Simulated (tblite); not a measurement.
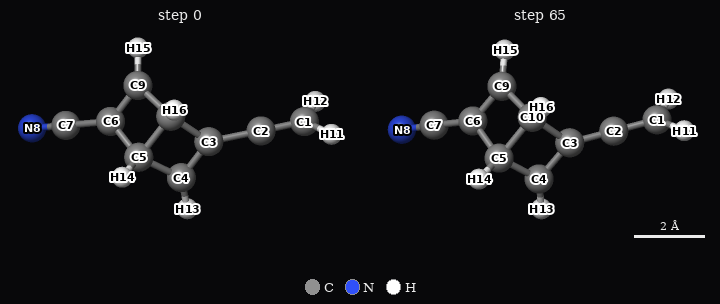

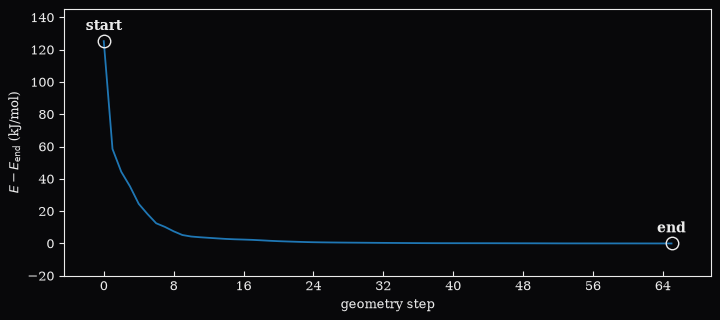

First and last geometry of a relaxation of C9H6N (multiplicity 2), with the history of the run. Style: ball-and-stick. Shown face on.

Computed with tblite 0.8.0, GFN2-xTB geometry optimisation, gas phase. 

**Read the history and describe the run.**

It converged. The atom that moves furthest after the best rigid fit is N8 (0.28 Å). By element the largest moves are N 0.28 Å, C 0.24 Å, H 0.23 Å. Some distances before and after: C2–C3 1.544 → 1.327 Å, C6–C7 1.543 → 1.392 Å, C3–C4 1.341 → 1.394 Å, C5–C6 1.501 → 1.533 Å. Among the angles between lasting bonds that change: C10–C5–H14 116.3° → 125.4°, C5–C10–H16 116.6° → 125.2°, C4–C5–C6 118.5° → 112.7°. The energy falls by 125.3 kJ/mol in 65 geometry steps.

Timing: the GFN2-xTB geometry optimisation behind this (16 atoms in its input) needed 0.44 s of wall time on one thread of Arm Neoverse V1, with a peak memory of 0.18 GiB. The host was shared with other jobs.
